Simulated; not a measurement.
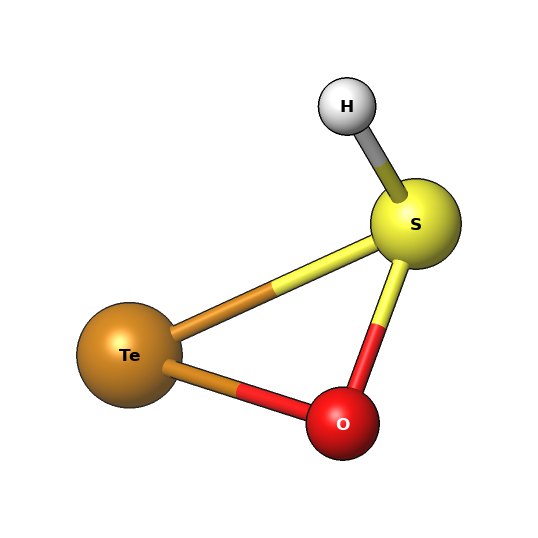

Rendered structure (ball-and-stick style).

The species has charge +1 and is a spin singlet. The computed structure is the end point of a PBE0-D4/def2-TZVP optimisation. No frequency run is at hand to confirm it as a minimum.

Question: What is the molecular formula?

Answer: HOSTe(+), 4 atoms: 1 hydrogen, 1 oxygen, 1 sulfur and 1 tellurium.

Question: Give the symmetry (Schoenflies symbol).

Answer: C1.

Question: How many atoms are distinct by symmetry?

Answer: 4: 1 O, 1 S, 1 Te, 1 H.

Cost: the PBE0-D4/def2-TZVP run behind this (4 atoms in its input) took 20 s on 2 threads of Arm Neoverse V1. The host was shared, so the time is rough. The program was a development build.
